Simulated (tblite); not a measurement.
Frequency calculation, with input and output: C$_{2}$H$_{11}$NO$_{2}$Si$_{3}$

The run: frequency calculation of C$_{2}$H$_{11}$NO$_{2}$Si$_{3}$. Method and program: GFN2-xTB harmonic vibrations, gas phase (tblite 0.8.0).

It belongs to a series of runs on one base structure; here: H on Si replaced by OSiH3.

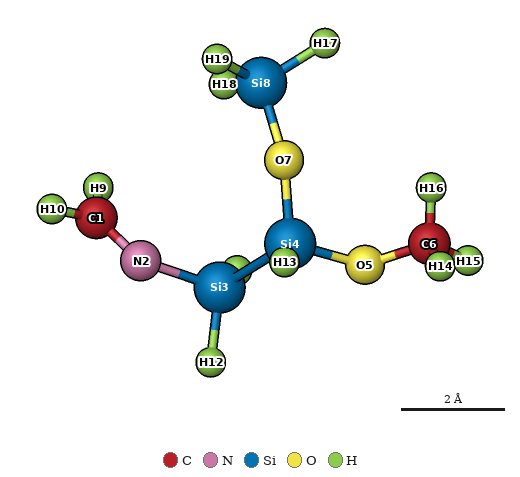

The structure (ball-and-stick view, seen at a tilt; atoms are numbered from 1 in the order of the input).

Input
```
{"job": {"kind": "ir", "xc": "GFN2-xTB", "basis": "xTB"}, "charge": 0, "multiplicity": 1}
C      1.994772    -2.452051    -1.276481
N      2.050498    -1.205305    -1.263455
Si     1.048531     0.098879    -1.748173
Si     0.393211     0.933895     0.269253
O     -0.633013     2.100467    -0.200622
C     -1.495054     2.848877     0.605714
O     -0.397615    -0.177505     1.168512
Si    -1.130104    -1.568286     1.533606
H      1.202957    -3.036428    -1.752863
H      2.780338    -3.028499    -0.793105
H     -0.027755    -0.222756    -2.712923
H      2.023068     0.934216    -2.457338
H      1.338393     1.441142     1.270590
H     -0.926900     3.529444     1.243717
H     -2.152681     3.426912    -0.044284
H     -2.093491     2.191362     1.239761
H     -2.456305    -1.203787     2.033777
H     -1.225493    -2.389224     0.324478
H     -0.303162    -2.212103     2.552374
```

The first line tells a small driver script what to run in tblite; the rest is the geometry in Å.

Run on 1 CPU thread, shared host.

Launched with:
```bash
OMP_NUM_THREADS=1 python <driver script> task.json out
```

What the program printed
```
mode    cm-1     km/mol
  1     -34.5      0.05
  2      23.2      0.31
  3      26.5      1.37
  4      45.6      0.20
  5      69.9      1.50
  6      83.9      4.74
  7     102.1      0.21
  8     113.1      4.50
  9     168.6      5.40
 10     178.3     13.14
 11     226.9      0.48
 12     245.9     28.72
 13     301.8     32.62
 14     441.1     31.41
 15     453.2     22.10
 16     495.5      4.72
 17     566.5     15.72
 18     580.8     56.59
 19     608.9     33.13
 20     612.1     50.61
 21     661.8    581.89
 22     718.4     57.77
 23     730.7    153.58
 24     771.4    236.33
 25     772.9    174.03
 26     774.6     17.42
 27     784.6    223.57
 28     815.2    289.57
 29     830.4    246.98
 30     979.9     15.04
 31    1081.6    555.57
 32    1122.0    189.77
 33    1130.4      2.40
 34    1137.9     15.58
 35    1147.2     51.31
 36    1410.6      0.11
 37    1453.8      2.68
 38    1481.4      3.31
 39    1489.2      1.36
 40    1745.2     36.30
 41    2088.0    278.46
 42    2194.4    283.13
 43    2225.6    348.58
 44    2231.8    348.43
 45    2248.2    356.25
 46    2270.8    145.35
 47    2873.4     81.03
 48    2953.8     42.02
 49    2964.9     43.82
 50    2965.7     38.59
 51    2989.0     30.49
```

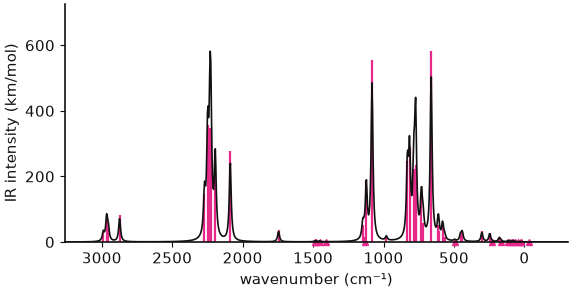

Harmonic infrared spectrum, unscaled: sticks (degenerate modes added up, dark ones marked on the axis) with a Lorentzian envelope of 16 cm⁻¹ full width, scaled to the tallest stick; imaginary modes are drawn at negative wavenumbers. 51 modes from 34i to 2989 cm⁻¹, 1 imaginary beyond 8i (34i cm⁻¹): not a clean minimum; so soft a mode can be a shallow saddle, an incomplete relaxation or noise of the force constants. The strongest line is at 662 cm⁻¹ (582 km/mol).

Summary

| quantity | value |
| --- | --- |
| outcome | converged |
| total energy | −714.8873 eV |
| zero-point energy | 77.7520 kcal/mol |
| wall time | 1.6 s |
| peak memory | 0.18 GiB |

Hardware used: one thread of Arm Neoverse N1. The machine was shared with other jobs.
